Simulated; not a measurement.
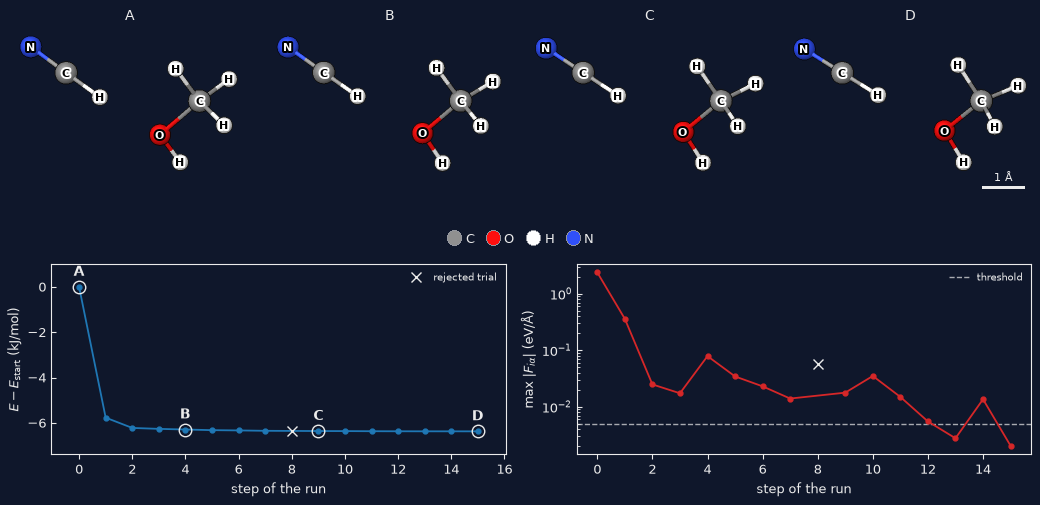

Frames of a relaxation of C2H5NO, marked on the history of the run. Style: ball-and-stick. Shown at a tilt.

These are results of RKS PBE0-D4/def2-TZVP, not measurements.

The input:
```yaml
crystal:
  periodic: [false, false, false]
  atoms:
    - {symbol: C, position_ang: [0.118533, 0.289806, -1.370913]}
    - {symbol: O, position_ang: [0.221292, -0.759055, -0.417880]}
    - {symbol: H, position_ang: [0.672574, 1.158292, -0.963796]}
    - {symbol: H, position_ang: [-0.932532, 0.611873, -1.554245]}
    - {symbol: H, position_ang: [0.581673, 0.020755, -2.347616]}
    - {symbol: H, position_ang: [-0.296586, -1.519742, -0.738102]}
    - {symbol: C, position_ang: [-0.116346, 0.057859, 2.445543]}
    - {symbol: N, position_ang: [-0.270544, 0.421847, 3.545126]}
    - {symbol: H, position_ang: [0.021836, -0.281734, 1.401883]}
basis:
  gaussian: {orbitals: def2-TZVP}
hamiltonian: {xc: pbe0, dispersion: d4}
relax: {f_tol: 0.005, max_steps: 200}
```

Launched with:
```bash
dft run in.yaml --threads 4 --pin off --events-out ev --progress --plain --max-ram 9574MiB
```

### What happens along the run?

After 14 accepted moves (15 points after the start) the energy has fallen by 6.37 kJ/mol. Largest force component: 2.4 eV/Å at the start, 0.002 eV/Å at the end. The line search rejected the trial step at point 8 of the run, counted from 0. The forces were under the threshold at step 13 (counted from 0), but the run went on from there. The largest move after the best rigid fit is that of H4, 0.31 Å. Largest moves by element: H 0.31 Å, O 0.21 Å, N 0.19 Å, C 0.09 Å. Some distances before and after: C7–H9 1.106 → 1.081 Å, C7–N8 1.168 → 1.147 Å, C1–H3 1.108 → 1.090 Å, O2–H6 0.974 → 0.959 Å. The run took 23 s on 4 threads of Arm Neoverse V1, with other jobs on the host. From step 0 to 4: H4 moves most (0.13 Å), energy −6.29 kJ/mol. From step 4 to 9: H4 moves most (0.09 Å), energy −0.07 kJ/mol. From step 9 to 15: H4 moves most (0.10 Å), energy −0.01 kJ/mol.

| step | E − E(0), kJ/mol | largest force component, eV/Å | note |
| --- | --- | --- | --- |
| 0 | 0.00 | 2.3883 |  |
| 1 | -5.77 | 0.3602 |  |
| 2 | -6.22 | 0.0249 |  |
| 3 | -6.26 | 0.0174 |  |
| 4 | -6.29 | 0.0789 |  |
| 5 | -6.32 | 0.0345 |  |
| 6 | -6.33 | 0.0230 |  |
| 7 | -6.35 | 0.0140 |  |
| 8 | -6.35 | 0.0570 | rejected |
| 9 | -6.36 | 0.0178 |  |
| 10 | -6.36 | 0.0351 |  |
| 11 | -6.37 | 0.0150 |  |
| 12 | -6.37 | 0.0055 |  |
| 13 | -6.37 | 0.0028 |  |
| 14 | -6.37 | 0.0136 |  |
| 15 | -6.37 | 0.0020 |  |
